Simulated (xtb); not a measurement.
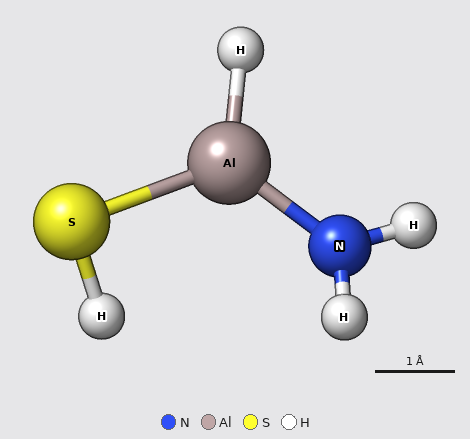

Figure 1. The structure as given in the input (ball-and-stick view, seen at a tilt). Sticks mark near contacts. Bond lengths as drawn: Al–H 1.52 Å, Al–N 1.77 Å, Al–S 2.19 Å, H–N 1.01 Å and H–S 1.33 Å.

**Run report: AlNH₄S, energy and gradient calculation**

System: AlNH₄S.
Method: GFN-FF (xtb 6.7.1).

The geometry was optimised with GFN2-xTB.

**The input (start.xyz)**
```
7

N     -1.122740    -0.009640    -0.437250
Al     0.401280     0.620850     0.214630
S      2.175220    -0.664080     0.320850
H     -1.276750    -0.869630    -0.952450
H     -1.990970     0.509680    -0.442950
H      0.503490     2.051410     0.730750
H      1.371780    -1.706590     0.520710
```

**File .CHRG**
```
0
```

**File .UHF**
```
0
```

Run on 1 thread of Intel Xeon @ 2.90GHz (Ice Lake), 64 GiB of memory available, shared host.

Launched with:
```bash
xtb start.xyz --grad --gfnff > out.txt 2> xtb.err
```

**Log**
```
* xtb version 6.7.1
   ID    Z sym.   atoms
    1    7 N      1
    2   13 Al     2
    3   16 S      3
    4    1 H      4-7

           -------------------------------------------------
          |                Calculation Setup                |
           -------------------------------------------------

          program call               : xtb start.xyz --grad --gfnff
          coordinate file            : start.xyz
          omp threads                :                     1

          charge from .CHRG file: 0

          ==================== Thresholds ====================
          CN  :   150.00000
          rep :   500.00000
          disp:  2500.00000
          HB1 :   250.00000
          HB2 :   450.00000

          Pauling EN used:
          Z : 1  EN :  2.20
          Z : 7  EN :  3.04
          Z :13  EN :  1.61
          Z :16  EN :  2.58
          electric field strengths (au): 0.000

           -------------------------------------------------
          |           Force Field Initialization            |
           -------------------------------------------------

          distances ...
          ----------------------------------------
          generating topology and atomic info file ...
          pair mat ...
          computing topology distances matrix with Floyd-Warshall algo ...
          making topology EEQ charges ...
          #fragments for EEQ constrain: 1
          ----------------------------------------
          generating topology and atomic info file ...
          pair mat ...
          computing topology distances matrix with Floyd-Warshall algo ...
          making topology EEQ charges ...
          #fragments for EEQ constrain: 1
          rings ...
          # BATM   16
          # H in HB   4

  atom   neighbors  erfCN metchar sp-hybrid imet pi  qest     coordinates
    1  N       3    2.79   0.00         2    0    0  -0.332   -2.121671   -0.018217   -0.826283
    2  Al      3    2.78   0.04         2    1    0   0.165    0.758309    1.173236    0.405592
    3  S       2    1.92   0.00         3    0    0  -0.164    4.110570   -1.254929    0.606319
    4  H       1    0.98   0.00         0    0    0   0.129   -2.412708   -1.643363   -1.799870
    5  H       1    0.98   0.00         0    0    0   0.129   -3.762388    0.963156   -0.837054
    6  H       1    0.97   0.01         0    0    0   0.003    0.951458    3.876603    1.380917
    7  H       1    0.98   0.00         0    0    0   0.069    2.592289   -3.224988    0.983999

          #atoms :   7
          #bonds :   6
          #angl  :   7
          #tors  :   7
          #nmol  :   1
          #optfrag :   1
           -------------------------------------------------
          |                   G F N - F F                   |
          |          A general generic force-field          |
          |                  Version 1.0.3                  |
           -------------------------------------------------
          Number of HB bonds (bound hydrogen)     6
          Number of HB bonds (unbound hydrogen)   18
          Number of XB bonds                      0

 E+G (total)                   0 d,  0 h,  0 min,  0.000 sec
 distance/D3 list               ...        0 min,  0.000 sec (  1.015%)
 non bonded repulsion           ...        0 min,  0.000 sec ( 17.051%)
 dCN                            ...        0 min,  0.000 sec (  3.741%)
 EEQ energy and q               ...        0 min,  0.000 sec (  9.114%)
 D3                             ...        0 min,  0.000 sec ( 10.452%)
 EEQ gradient                   ...        0 min,  0.000 sec (  7.464%)
 bonds                          ...        0 min,  0.000 sec (  7.561%)
 bend and torsion               ...        0 min,  0.000 sec ( 10.425%)
 bonded ATM                     ...        0 min,  0.000 sec (  4.544%)
 HB/XB (incl list setup)        ...        0 min,  0.000 sec ( 21.041%)

         :::::::::::::::::::::::::::::::::::::::::::::::::::::
         ::                     SUMMARY                     ::
         :::::::::::::::::::::::::::::::::::::::::::::::::::::
         :: total energy              -0.741686587106 Eh    ::
         :: gradient norm              0.061688939475 Eh/a0 ::
         ::.................................................::
         :: bond energy               -0.748633518653 Eh    ::
         :: angle energy               0.002732027744 Eh    ::
         :: torsion energy             0.001550719773 Eh    ::
         :: repulsion energy           0.036290328663 Eh    ::
         :: electrostat energy        -0.031214108360 Eh    ::
         :: dispersion energy         -0.002386441248 Eh    ::
         :: HB energy                 -0.000000246209 Eh    ::
         :: XB energy                  0.000000000000 Eh    ::
         :: bonded atm energy         -0.000025348816 Eh    ::
         :: external energy            0.000000000000 Eh    ::
         :: add. restraining           0.000000000000 Eh    ::
         :: total charge               0.000000000000 e     ::
         :::::::::::::::::::::::::::::::::::::::::::::::::::::

           -------------------------------------------------
          |                Property Printout                |
           -------------------------------------------------

molecular dipole:
                 x           y           z       tot (Debye)
 q only:       -0.534       0.109      -0.027       1.386

           -------------------------------------------------
          | TOTAL ENERGY               -0.741686587106 Eh   |
          | GRADIENT NORM               0.061688939475 Eh/α |
           -------------------------------------------------
########################################################################
[WARNING] Runtime exception occurred
-1- gfnff_setup: Could not read topology file.
########################################################################

------------------------------------------------------------------------
------------------------------------------------------------------------
 total:
 *  cpu-time:     0 d,  0 h,  0 min,  0.002 sec
 * ratio c/w:     0.999 speedup
 SCF:
 *  cpu-time:     0 d,  0 h,  0 min,  0.000 sec
 * ratio c/w:     0.996 speedup
```

**Summary**

```tsv
quantity	value
outcome	converged
total energy	−0.741687 hartree
dispersion energy	−0.002386 hartree
largest force	2.659 eV/Å
dipole moment	1.39 D
peak memory	0.071 GiB
```
